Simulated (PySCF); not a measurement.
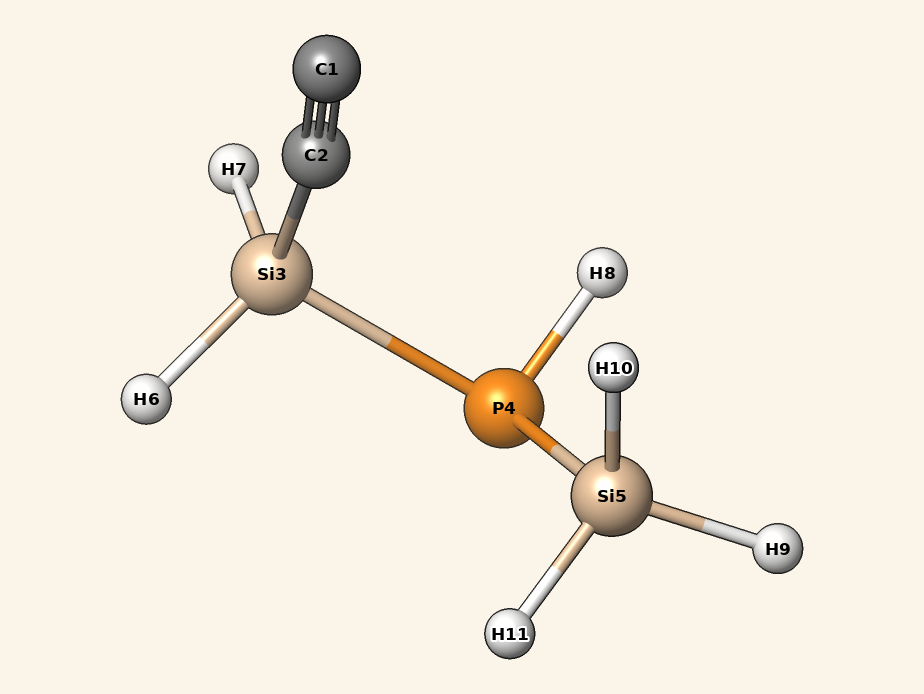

State: neutral, doublet. Computed geometry: GFN2-xTB optimisation. No frequency run is at hand to confirm it as a minimum. Level of theory: UKS B3LYP, pcH-1 on C H P Si, non-relativistic (PySCF 2.14.0).

Give the isotropic hyperfine couplings (Fermi-contact term alone) of C1, C2, Si3, P4, Si5, H6, H7, H8, H9, H10, H11.

```tsv
atom	isotope	a_iso (MHz)
C1	13C	634.8
C2	13C	48.7
Si3	29Si	12.2
P4	31P	32.9
Si5	29Si	−5.4
H6	1H	−6.5
H7	1H	−6.4
H8	1H	−0.8
H9	1H	−0.3
H10	1H	2.5
H11	1H	−0.1
```

The geometry is semi-empirical. Around P, Si such bond lengths and angles can be off by a tenth of an ångström or more and by several degrees, and values that hang on the shape move with them.

Cost: the PySCF run behind this (11 atoms in its input) needed 48 s of wall time on one thread (processor not recorded).
